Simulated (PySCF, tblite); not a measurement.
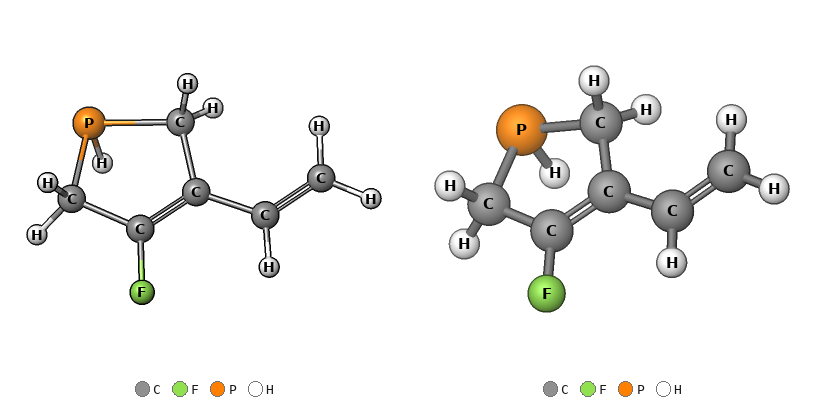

The same structure drawn twice, from different directions.

Computed geometry: GFN2-xTB optimisation. A GFN2-xTB frequency run at this geometry shows a minimum.

Which formula does it have?

C₆H₈FP, 16 atoms: 6 carbon, 8 hydrogen, 1 fluorine and 1 phosphorus.

Does it have rings?

Independent rings (smallest set): 1 of 5 members.

How many bonds of each kind are drawn?

7 C–H, 5 C–C, 2 C–P, 1 C–F, 1 P–H.

Name some functional groups or characteristic bonds that it holds.

Among them: alkene, C–F bond.

What is its SMILES?

C=CC1=C(F)CPC1

More results for the same structure follow; atom numbers are the same in all pictures, views and colours differ.

Symmetry

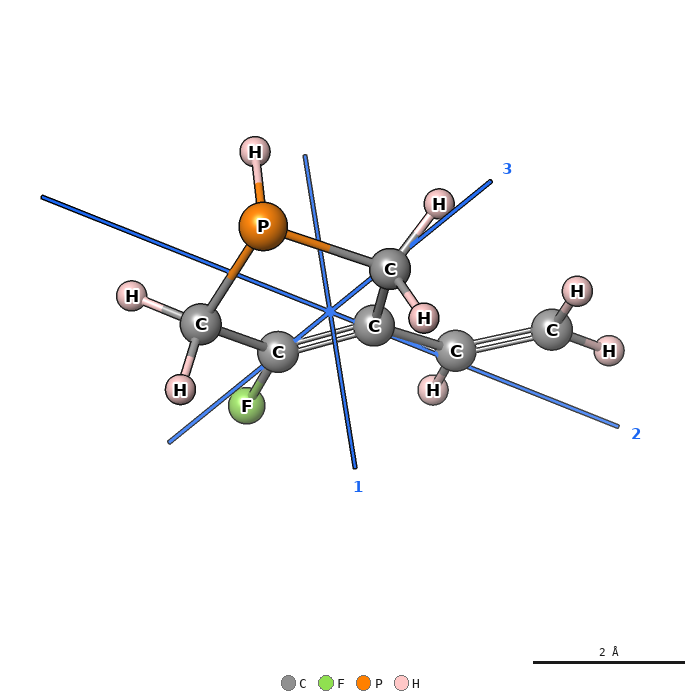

The three principal axes of inertia are drawn and numbered. Distant atoms are faded towards the background colour. A GFN2-xTB frequency run at this geometry shows a minimum. Masses are those of the most abundant isotopes; constants are for the rigid equilibrium geometry.

Which line is the a axis (least moment of inertia), which b and which c?

a is line 2, b is line 3, c is line 1; the moments are 209, 353, 547 u Å².

Classify the rotor and give the rotational constants (MHz).

An asymmetric top (C1): A = 2413, B = 1433, C = 924 MHz. Ray's parameter κ is −0.32, nearer the prolate limit.

Dipole moment

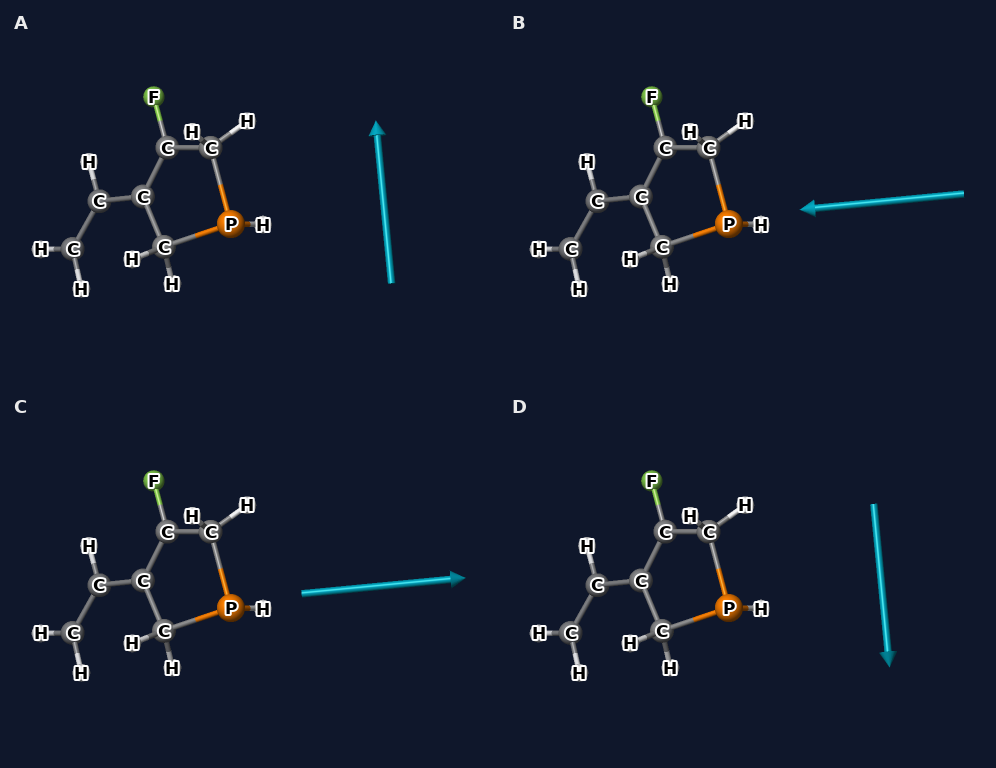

The same molecule four times, each with an arrow. A GFN2-xTB frequency run at this geometry shows a minimum. Method: PBE0/pcSseg-1, gas phase (PySCF 2.14.0).

Which arrow points along the dipole moment, from the negative to the positive end?

D. The dipole moment is 0.56 D.

Ring current

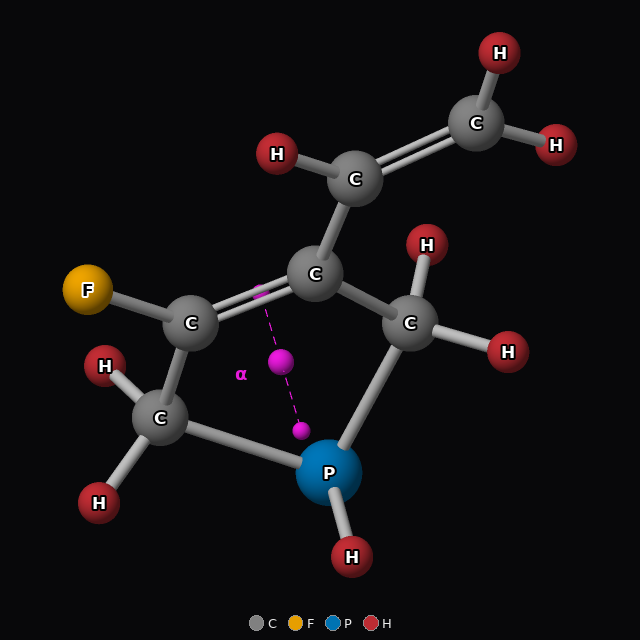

The small points mark where nucleus-independent chemical shifts (NICS) were computed: at the centre of each lettered ring and 1 Å above and below it. A GFN2-xTB frequency run at this geometry shows a minimum. Method: GIAO PBE0/pcSseg-1 NMR shielding, non-relativistic, gas phase (PySCF 2.14.0).

Give NICS(0), NICS(1) and the out-of-plane component NICS(1)zz for each ring (means of the two sides).

| ring | members | NICS(0) | NICS(1) | NICS(1)zz |
| --- | --- | --- | --- | --- |
| α | C4P | −4.8 | −3.2 | −0.4 |

Values in ppm.

What do the values say about the ring currents?

Ring α: weak, as in a non-aromatic ring. NICS is one index among several.

NMR shielding

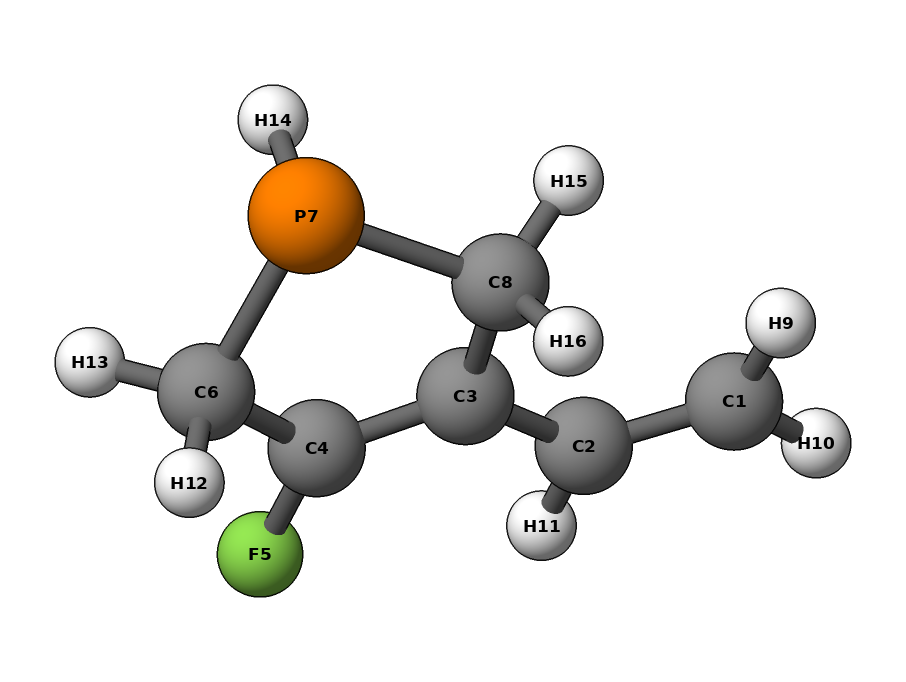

A GFN2-xTB frequency run at this geometry shows a minimum. Properties computed with GIAO PBE0/pcSseg-1 NMR shielding, non-relativistic, gas phase (PySCF 2.14.0). Principal shieldings σ11 ≤ σ22 ≤ σ33, span Ω = σ33 − σ11, skew κ = 3(σiso − σ22)/Ω.

Give the shielding tensors of the F atoms.

| atom | σ11 | σ22 | σ33 | σiso | Ω | κ |
| --- | --- | --- | --- | --- | --- | --- |
| F5 | 162.2 | 268.5 | 411.3 | 280.7 | 249.2 | 0.15 |

Shieldings and span in ppm.

The geometry is semi-empirical. Around P such bond lengths and angles can be off by a tenth of an ångström or more and by several degrees, and values that hang on the shape move with them.

Wall-clock with 16 atoms in the input: PBE0/pcSseg-1 NMR shielding in PySCF, 27 s, on one thread of Arm Neoverse V1. The hosts were shared with other jobs, which can slow a run.
